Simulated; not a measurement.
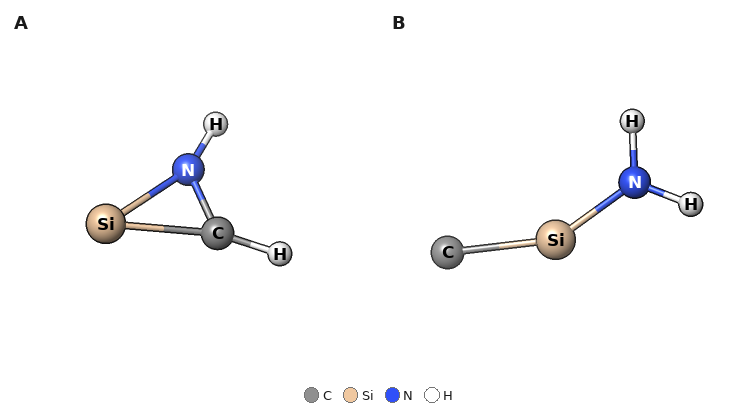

2 stationary structures of one formula. The species has charge +1 and is a spin singlet. Geometries: PBE0-D4/def2-TZVP. Electronic energies: RHF-CCSD(T) (frozen core)/def2-TZVPP, without zero-point energy. No frequency run is at hand to confirm each as a minimum.

### Which is lowest in energy, and by how much?

A is lowest (Cs); B lies 116.0 kcal/mol above it (Cs).

Give E(B) − E(A) in kcal/mol at these levels too: r2SCAN-D4/def2-TZVPP; B3LYP-D4/def2-TZVPP; PBE0-D4/def2-TZVP; PBE-D4/def2-TZVPP; RHF-CCSD(T) (frozen core)/def2-TZVPP; ωB97M-V/def2-TZVPP; PBE0-D4/def2-TZVPP.

```tsv
level	E(B) − E(A) (kcal/mol)
r2SCAN-D4/def2-TZVPP	+121.9
B3LYP-D4/def2-TZVPP	+121.3
PBE0-D4/def2-TZVP	+126.9
PBE-D4/def2-TZVPP	+120.4
RHF-CCSD(T) (frozen core)/def2-TZVPP	+116.0
ωB97M-V/def2-TZVPP	+126.9
PBE0-D4/def2-TZVPP	+126.6
```

Time and hardware: 14 timed runs behind this (inputs of 5 atoms) took 1.1 to 60 s of wall time each (median 2.7 s), on 2 threads of Intel Xeon Platinum 8488C. The hosts were shared, so the times are rough. The program was a development build.
